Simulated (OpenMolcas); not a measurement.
# doublet [AlH3]+: levels of theory compared

Wanted: a comparison of 6 runs (UB3LYP/3-21G, UM06-2X/3-21G, UPBE/3-21G, UPBE0/3-21G, ROMP2/3-21G, ROCCSD(T)/3-21G) of doublet [AlH3]+. 

The calculation is run with OpenMolcas 26.06.

1 further run of the same task is left out (set aside as unsound or not needed).

### Step 1. The system as given

[AlH3]+: 4 atoms, total charge +1, spin state doublet. As SMILES of the parent species, `[AlH3]`. Geometry: relaxed at PBE0-D4/def2-TZVP. That shape belongs to the parent species and isn't relaxed for this state.

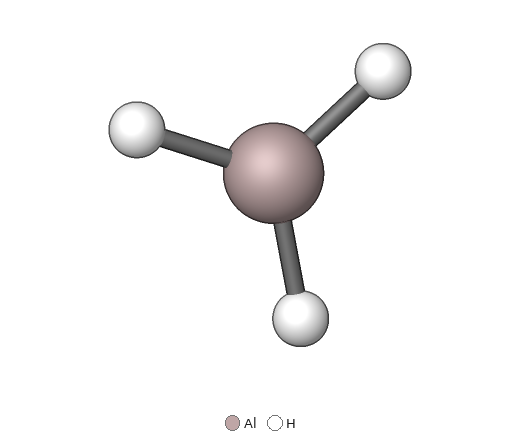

Viewed from a chosen angle; aluminium light grey, hydrogen white.

### Step 2. The energy at UB3LYP/3-21G (run 1)

Input file geom.xyz:

```xyz
4

Al     0.013700    -0.014800    -0.005100
H      0.633200     0.670900     1.283600
H     -1.340800    -0.832000     0.105100
H      0.749400     0.115700    -1.403900
```

Input file test.input:

```
&GATEWAY
  BasLib
  $CurrDir
  Coord
  geom.xyz
  Basis
  3-21G
  Group
  NoSym

&SEWARD
  GridInput
  Grid=UltraFine
  End of Grid

&SCF
  UHF
  Charge
  1
  Spin
  2
  KSDFT
  B3LYP
  Thresholds
  1e-10 1e-07 1e-07 1e-05
  PrOrbitals
  1 1
```

The basis set 3-21G is read from a file made from the Basis Set Exchange's data (not shown).

Command:

```sh
$ export MOLCAS_MEM=1860
$ pymolcas test.input > test.log
```

What it wrote:

```text
--- Start Module: gateway ---
[...]
--- Stop Module: gateway /rc=_RC_ALL_IS_WELL_ ---
--- Start Module: seward ---
[...]
      Basis functions           19
--- Stop Module: seward /rc=_RC_ALL_IS_WELL_ ---
--- Start Module: scf ---
[...]
       Convergence after  25 Iterations
[...]
::    Total KS-DFT energy                            -242.4488523032
[...]
      Total spin, S                                     0.5052270113
[...]
      Total electronic charge=   15.000000
      Total            charge=    1.000000
[...]
      Dipole Moment (debye):
      Origin of the operator (angstrom)=    0.0137   -0.0148   -0.0051
                   X=  5.6657E-01               Y=  1.0163E-01               Z= -1.0786E+00           Total=  1.2226E+00
      Center of Charge (angstrom)
[...]
--- Stop Module: scf /rc=_RC_ALL_IS_WELL_ ---
[...]
```

Wall time 8.4 s (1 thread of Arm Neoverse V2, shared host); peak memory 0.37 GiB.

### Step 3. A single-point energy at UM06-2X/3-21G (run 2)

geom.xyz is that of step 2.

Input file test.input:

```
>>> EXPORT MOLCAS_PRINT=2
&GATEWAY
BasLib=$CurrDir
Coord=geom.xyz
Basis=3-21G
Group=NoSym
&SEWARD
GridInput
Grid=UltraFine
End of Grid
&SCF
UHF
Charge=1
Spin=2
KSDFT=M062X
Thresholds=1e-10 1e-07 1e-07 1e-05
PrOrbitals=1 1
```

The basis set 3-21G is read from a file made from the Basis Set Exchange's data (not shown).

Command:

```sh
$ export MOLCAS_MEM=1860
$ pymolcas test.input > test.log
```

What it wrote:

```text
--- Start Module: gateway ---
[...]
--- Stop Module: gateway /rc=_RC_ALL_IS_WELL_ ---
--- Start Module: seward ---
[...]
      Basis functions           19
--- Stop Module: seward /rc=_RC_ALL_IS_WELL_ ---
--- Start Module: scf ---
[...]
       Convergence after  43 Iterations
[...]
::    Total KS-DFT energy                            -242.3736834554
[...]
      Total spin, S                                     0.5060399951
[...]
      Total electronic charge=   15.000000
      Total            charge=    1.000000
[...]
      Dipole Moment (debye):
      Origin of the operator (angstrom)=    0.0137   -0.0148   -0.0051
                   X=  6.5508E-01               Y=  1.1737E-01               Z= -1.2467E+00           Total=  1.4132E+00
      Center of Charge (angstrom)
[...]
--- Stop Module: scf /rc=_RC_ALL_IS_WELL_ ---
[...]
```

Run time: 17 s. Hardware: 1 thread of Arm Neoverse V2, shared host; peak memory 0.37 GiB.

Runs 3 to 4 aren't shown in full; the table further down has their settings and results.

### Step 4. A single-point energy at ROMP2/3-21G (run 5)

geom.xyz is that of step 3.

Input file test.inp:

```
>>> EXPORT MOLCAS_PRINT=2

&GATEWAY
  BASLIB = $CurrDir
  COORD = geom.xyz
  BASIS = 3-21G
  GROUP = NoSym

&SEWARD

&SCF
  UHF
  CHARGE = 1
  SPIN = 2
  THRESHOLDS = 1e-10 1e-07 1e-07 1e-05
  PRORBITALS = 1 1

&RASSCF
  FILEORB = $Project.UnaOrb
  SPIN = 2
  NACTEL = 1 0 0
  INACTIVE = 7
  RAS2 = 1
  OUTORBITALS = Canonical
  ORBLISTING = Nothing

&CASPT2
  IPEA = 0.0
  FROZEN = 5
```

The basis set 3-21G is read from a file made from the Basis Set Exchange's data (not shown).

Command:

```sh
$ export MOLCAS_MEM=1860
$ pymolcas test.inp > test.log
```

What it wrote:

```text
--- Start Module: gateway ---
[...]
--- Stop Module: gateway /rc=_RC_ALL_IS_WELL_ ---
[...]
      Basis functions           19
[...]
       Convergence after  25 Iterations
[...]
::    Total SCF energy                               -241.8908867107
[...]
      Total spin, S                                     0.5141296965
[...]
--- Start Module: rasscf ---
[...]
      Number of active orbitals                  1
[...]
      Spin quantum number                      0.5
[...]
      Active orbitals                            1
[...]
      Number of CSFs                             1
[...]
      Number of root(s) required                 1
[...]
      Convergence after 12 iterations
[...]
      printout of CI-coefficients larger than  0.05 for root  1
      energy=    -241.886971
      conf/sym  1     Coeff  Weight
             1  u   1.00000 1.00000
      Natural orbitals and occupation numbers for root  1
      sym 1:   1.000000
      ************************************************************************************************************************
      *                                                    Final results                                                     *
[...]
::    RASSCF root number  1 Total energy:   -241.88697102
[...]
      Total electronic charge=   15.000000
      Total            charge=    1.000000
[...]
      Dipole Moment (debye):
      Origin of the operator (angstrom)=    0.0137   -0.0148   -0.0051
                   X=  1.2625E+00               Y=  2.2556E-01               Z= -2.4027E+00           Total=  2.7236E+00
      Center of Charge (angstrom)
[...]
--- Stop Module: rasscf /rc=_RC_ALL_IS_WELL_ ---
--- Start Module: caspt2 ---
[...]
 ###    WARNING: User changed nr of frozen orbitals.                         ###
 ###############################################################################
[...]
      E2 (Variational):          -0.0389210523
      Total energy:            -241.9258920715
[...]
      Reference weight:           0.97222
[...]
::    CASPT2 Root  1     Total energy:   -241.92589207
[...]
--- Stop Module: caspt2 /rc=_RC_ALL_IS_WELL_ ---
[...]
```

Wall time 2.5 s (1 thread of Arm Neoverse V2, shared host); peak memory 0.37 GiB.

### Step 5. A single-point energy at ROCCSD(T)/3-21G (run 6)

geom.xyz is that of step 4.

Input file test.inp:

```
&GATEWAY
 BASLIB=$CurrDir
 COORD=geom.xyz
 BASIS=3-21G
 GROUP=NoSym

&SEWARD

&SCF
 UHF
 CHARGE=1
 SPIN=2
 THRESHOLDS=1e-10 1e-07 1e-07 1e-05
 PRORBITALS=1 1

&RASSCF
 FILEORB=$Project.UnaOrb
 SPIN=2
 NACTEL=1 0 0
 INACTIVE=7
 RAS2=1
 OUTORBITALS=Canonical
 ORBLISTING=Nothing

&MOTRA
 JOBIPH
 FROZEN=5

&CCSDT
 CCT
 TRIPLES=3
 ITERATIONS=80
 ACCURACY=1e-08
 EXTRAPOLATION=5 4
```

The basis set 3-21G is read from a file made from the Basis Set Exchange's data (not shown).

Command:

```sh
$ export MOLCAS_MEM=1860
$ pymolcas test.inp > test.log
```

What it wrote:

```text
--- Start Module: gateway ---
[...]
--- Stop Module: gateway /rc=_RC_ALL_IS_WELL_ ---
[...]
      Basis functions           19
[...]
       Convergence after  25 Iterations
[...]
::    Total SCF energy                               -241.8908867107
[...]
      Total spin, S                                     0.5141296965
[...]
      Number of active orbitals                  1
[...]
      Spin quantum number                      0.5
[...]
      Active orbitals                            1
[...]
      Number of CSFs                             1
[...]
      Number of root(s) required                 1
[...]
      Convergence after 12 iterations
[...]
      printout of CI-coefficients larger than  0.05 for root  1
      energy=    -241.886971
      conf/sym  1     Coeff  Weight
             1  u   1.00000 1.00000
      Natural orbitals and occupation numbers for root  1
      sym 1:   1.000000
      ************************************************************************************************************************
      *                                                    Final results                                                     *
[...]
::    RASSCF root number  1 Total energy:   -241.88697102
[...]
      Total electronic charge=   15.000000
      Total            charge=    1.000000
[...]
      Dipole Moment (debye):
      Origin of the operator (angstrom)=    0.0137   -0.0148   -0.0051
                   X=  1.2625E+00               Y=  2.2556E-01               Z= -2.4027E+00           Total=  2.7236E+00
      Center of Charge (angstrom)
[...]
--- Start Module: motra ---
[...]
      *** WARNING: Default frozen orbitals is overwritten by user input.
      *** Default values:   2
[...]
--- Stop Module: motra /rc=_RC_ALL_IS_WELL_ ---
--- Start Module: ccsdt ---
[...]
      Convergence after                    19  Iterations
      Total energy (diff) :    -241.94509072      -0.00000000
[...]
 METHOD                       : CCSD+T(CCSD)+<T3(1)WT1>+<T3(1)UT2> = CCSD(T)
[...]
       CCSD     =      -241.9450907245566
[...]
--- Stop Module: ccsdt /rc=_RC_ALL_IS_WELL_ ---
[...]
```

Run time: 2.9 s. Hardware: 1 thread of Arm Neoverse V2, shared host; peak memory 0.37 GiB.

### Step 6. All runs side by side

```
run            level  integration grid  frozen core orbitals  energy (Eh)  HOMO energy (eV)  LUMO energy (eV)   ⟨S²⟩  wall time
  1     UB3LYP/3-21G         UltraFine                     –  -242.448852            -15.16            -14.07  0.760      8.4 s
  2    UM06-2X/3-21G         UltraFine                     –  -242.373683            -16.23            -12.92  0.762       17 s
  3       UPBE/3-21G         UltraFine                     –  -242.276026            -14.55            -14.33  0.756       14 s
  4      UPBE0/3-21G         UltraFine                     –  -242.301528            -15.30            -13.72  0.762      6.9 s
  5      ROMP2/3-21G                 –                     5  -241.925892                 –                 –      –      2.5 s
  6  ROCCSD(T)/3-21G                 –                     5  -241.946057                 –                 –      –      2.9 s
```

### Step 7. Outcome

```
             quantity          value
  run 6: total energy  -241.94606 Eh
run 6: (T) correction      -0.97 mEh
```

In words: Totals of different functionals can't be ranked against each other. All runs together took 52 s, the longest 17 s.
